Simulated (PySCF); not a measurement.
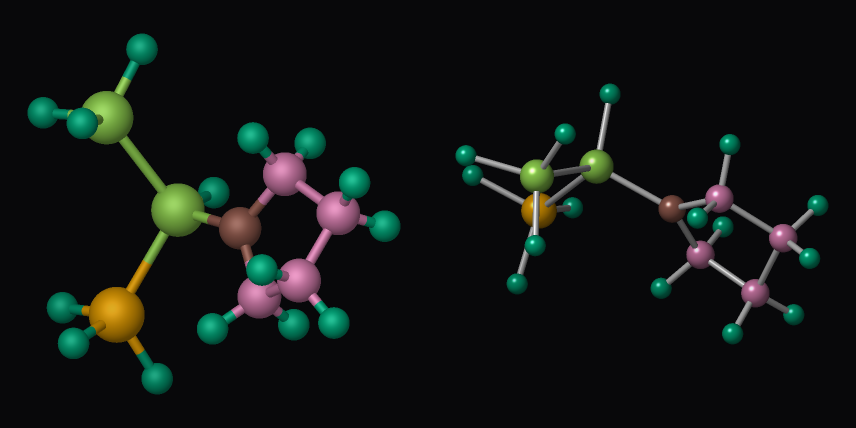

Two views of one molecule. Colours: silicon green, germanium orange, nitrogen brown, carbon pink, hydrogen teal.

The computed structure is the end point of a GFN2-xTB optimisation. No frequency run is at hand to confirm it as a minimum.

Identify the structure.

Formula C₄H₁₅GeNSi₂. As SMILES it reads `[SiH3][Si@H]([GeH3])N1CCCC1`. Among its groups: Si–H bond, Si–N bond. This geometry has C1 symmetry. Coordination: 2 Si tetrahedral; 1 Ge tetrahedral; 1 N trigonal planar; 4 C tetrahedral.

The parts below concern this one geometry. Atoms keep their numbers from picture to picture.

Geometry

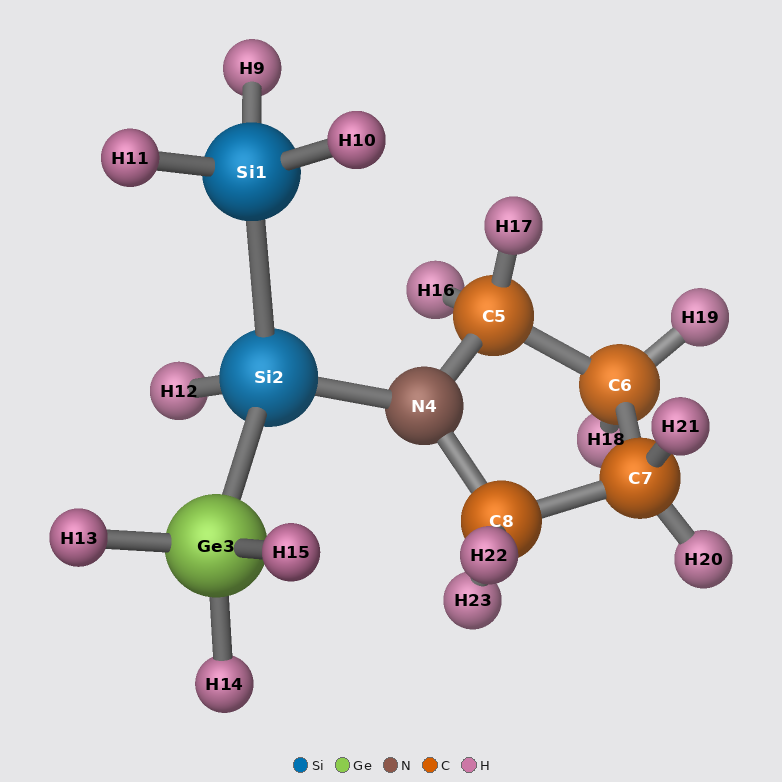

The atoms are numbered. No frequency run is at hand to confirm it as a minimum.

Give these bond angles: Si1–Si2–Ge3, Si2–Si1–H9, Si2–Si1–H11, Si2–N4–C8, N4–Si2–H12, N4–C5–H16, N4–C8–C7, C5–C6–H18, C6–C5–H17, C6–C7–H21, C7–C6–H19, C8–C7–H20.

```tsv
angle	degrees
Si1–Si2–Ge3	113.7
Si2–Si1–H9	112.6
Si2–Si1–H11	111.3
Si2–N4–C8	127.1
N4–Si2–H12	108.9
N4–C5–H16	111.0
N4–C8–C7	104.2
C5–C6–H18	110.0
C6–C5–H17	111.1
C6–C7–H21	110.0
C7–C6–H19	113.1
C8–C7–H20	112.7
```

Ring current

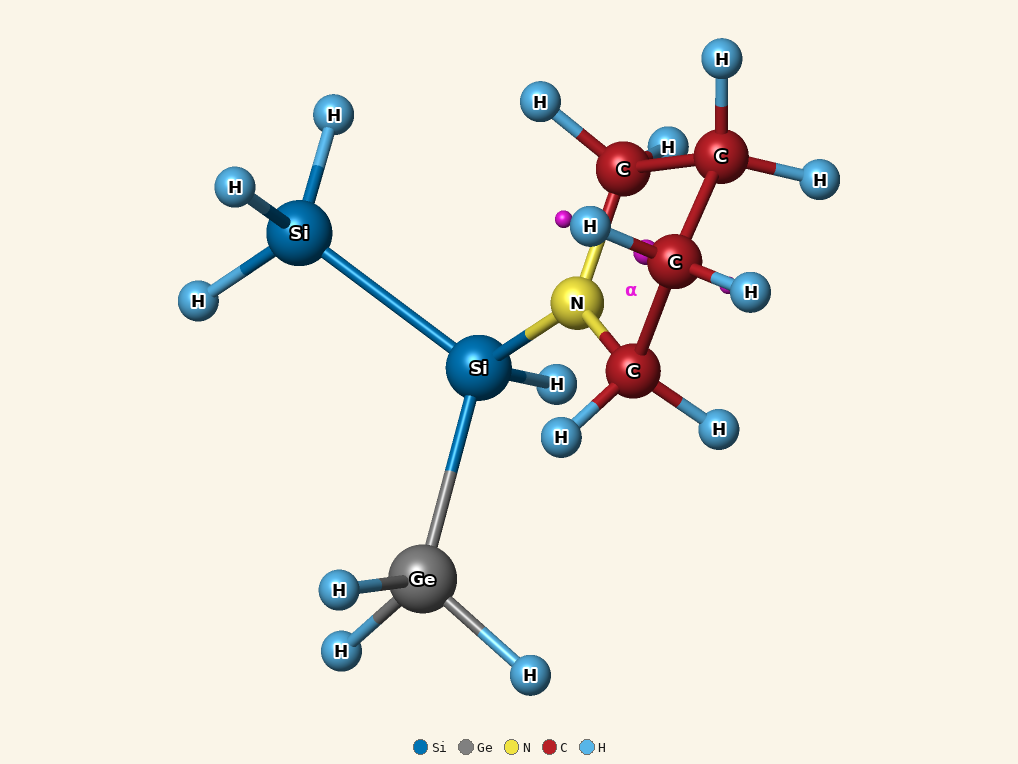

The small points mark where nucleus-independent chemical shifts (NICS) were computed: at the centre of each lettered ring and 1 Å above and below it. No frequency run is at hand to confirm it as a minimum. Method: GIAO PBE0/pcSseg-1 NMR shielding, non-relativistic, gas phase (PySCF 2.14.0).

Give NICS(0), NICS(1) and the out-of-plane component NICS(1)zz for each ring (means of the two sides).

```
ring  members  NICS(0)  NICS(1)  NICS(1)zz
   α      C4N     −7.5     −3.6       −4.4
```

Values in ppm.

Question: What do the values say about the ring currents?

Answer: Ring α: weak, as in a non-aromatic ring. NICS is one index among several.

Electronic properties

No frequency run is at hand to confirm it as a minimum. Method: PBE0/pcSseg-1, gas phase (PySCF 2.14.0).

Question: Estimate the HOMO energy (Kohn–Sham orbital).

Answer: −6.14 eV.

Question: What is the LUMO energy (Kohn–Sham orbital)?

Answer: −0.33 eV.

Question: Give the dipole moment at this level.

Answer: 2.07 D.

Quadrupole coupling

No frequency run is at hand to confirm it as a minimum. Electric field gradients from the ground-state density, PBE0/pcSseg-1 (PySCF 2.14.0), non-relativistic apart from any core potentials.

Give the largest field-gradient component, the quadrupole coupling constant and the asymmetry for 73Ge at Ge3 (Q = −196 mb), 14N at N4 (Q = 20.44 mb).

```
atom  V_zz (a.u.)  e²qQ/h (MHz)     η
 Ge3       −0.195          8.96  0.17
  N4       −1.221         −5.86  0.32
```

NMR shielding

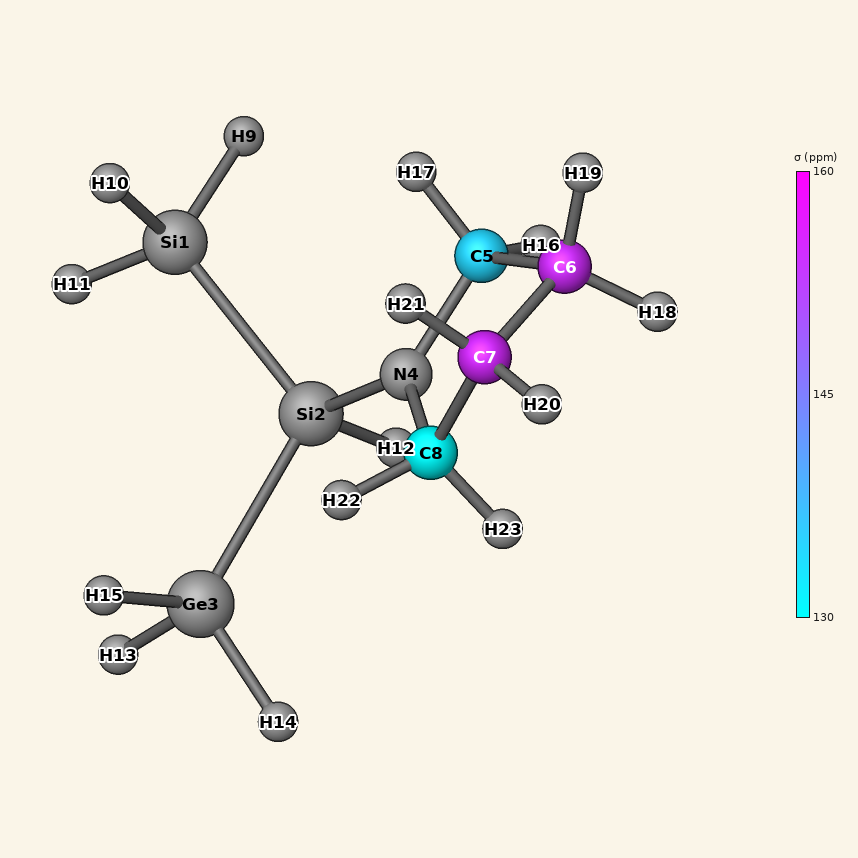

Atoms are coloured by their isotropic NMR shieldings (C only, the others grey). No frequency run is at hand to confirm it as a minimum. Properties computed with GIAO PBE0/pcSseg-1 NMR shielding, non-relativistic, gas phase (PySCF 2.14.0).

Question: Which C atom is the most shielded (lowest chemical shift)?

Answer: C7 (155.0 ppm).

Question: Which C atom is the least shielded (highest chemical shift)?

Answer: C8 (130.2 ppm).

Question: How wide is the range of C shifts?

Answer: 24.8 ppm.

List the isotropic NMR shieldings of the C atoms.

| atom | σ (ppm) |
| --- | --- |
| C5 | 134.7 |
| C6 | 154.7 |
| C7 | 155.0 |
| C8 | 130.2 |

The geometry is semi-empirical. Around Ge, Si such bond lengths and angles can be off by a tenth of an ångström or more and by several degrees, and values that hang on the shape move with them.

Timing: the PBE0/pcSseg-1 NMR shielding run behind this (23 atoms in its input) took 70 s of wall time on one thread (processor not recorded).
